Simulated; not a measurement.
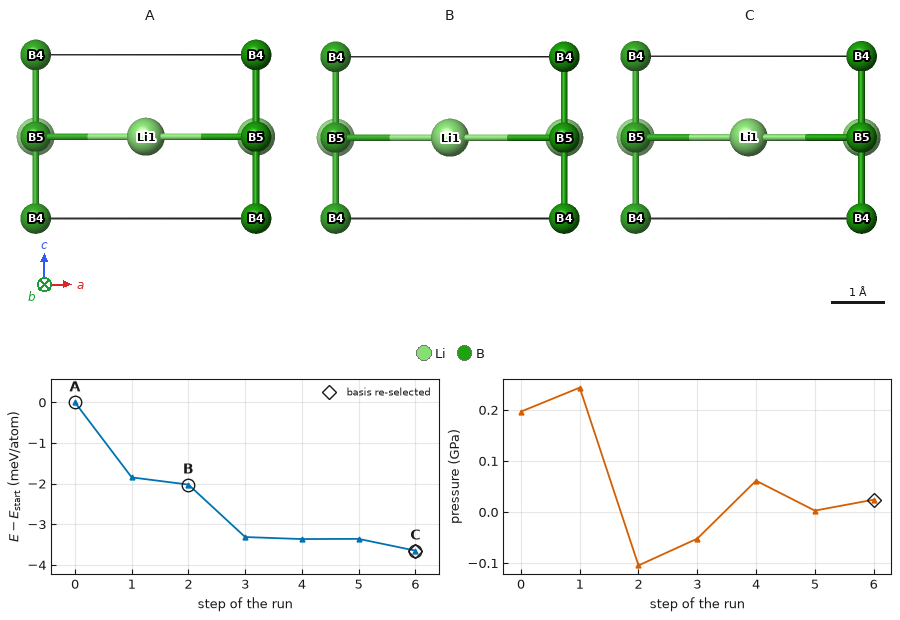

Frames of a relaxation of crystalline Li3B2 (a generated structure, set up in P6/mmm), marked on the history of the run. The picture is a ball-and-stick view of the cell of the calculation, seen along the b axis.

Level of theory: DFT PBE, scalar-relativistic, plane waves, PAW.

The input:
```yaml
crystal:
  lattice:
    - [4.8870698832, 0.0, 0.0]
    - [-2.4435349416, 4.2323266689, 0.0]
    - [0.0, 0.0, 3.1404060824]
  atoms:
    - { symbol: Li, position: [0.5, 0.0, 0.5] }
    - { symbol: Li, position: [0.0, 0.5, 0.5] }
    - { symbol: Li, position: [0.5, 0.5, 0.5] }
    - { symbol: B, position: [0.0, 0.0, 0.0] }
    - { symbol: B, position: [0.0, 0.0, 0.5] }
basis:
  ecutwfc: 420
kpoints:
  mp_grid: { grid: [9, 9, 12] }
hamiltonian:
  xc: pbe
scf:
  occupations: { method: gaussian, width: 0.1 }
output:
  forces: true
  stress: true
  eigenvalues: true
relax:
  adjacent_minimum: "off"
  f_tol: 0.01
  max_steps: 80
  cell: { stress_tol: 0.05 }
```

Command:
```bash
dft run input.yaml --threads 1 --pin off --max-ram 2048MiB --backend cpu --events-out ev --progress --plain --runs-dir out
```

**Describe the path.**

After 5 accepted moves (6 points after the start) the energy has fallen by 3.6 meV per atom. All forces vanish by symmetry, so only the cell relaxes. The pressure goes from 0.20 to 0.02 GPa. At 1 point the geometry stayed and the basis and grid were re-selected for the new cell (energy shift of 0.3 meV per atom at most each time). No atom moves by more than 0.005 Å relative to the cell. The drawn cell changes as follows: a = b 4.887 → 5.009 Å (+2.5 %), c 3.140 → 3.115 Å (−0.8 %); the volume changes by +4.2 %. Some distances before and after: Li1–B5 2.444 → 2.505 Å, Li1–Li2 2.444 → 2.505 Å, B4–B5 1.570 → 1.557 Å. The space group stays P6/mmm (No. 191). The run took 20 s on 1 thread of Intel(R) Xeon(R) Platinum 8488C (Sapphire Rapids), on a shared host, peak memory 0.44 GiB. Energy changes below include the shifts from bases selected anew. From step 0 to 2: volume +6.4 %, energy −2.0 meV per atom. From step 2 to 6: volume −2.0 %, energy −1.6 meV per atom.

| step | E − E(0), meV/atom | pressure, GPa | volume, Å³/atom | note |
| --- | --- | --- | --- | --- |
| 0 | 0.00 | 0.20 | 12.991 |  |
| 1 | -1.84 | 0.24 | 13.161 |  |
| 2 | -2.02 | -0.10 | 13.816 |  |
| 3 | -3.31 | -0.05 | 13.496 |  |
| 4 | -3.36 | 0.06 | 13.518 |  |
| 5 | -3.36 | 0.00 | 13.538 |  |
| 6 | -3.65 | 0.02 | 13.538 | same geometry, new basis |
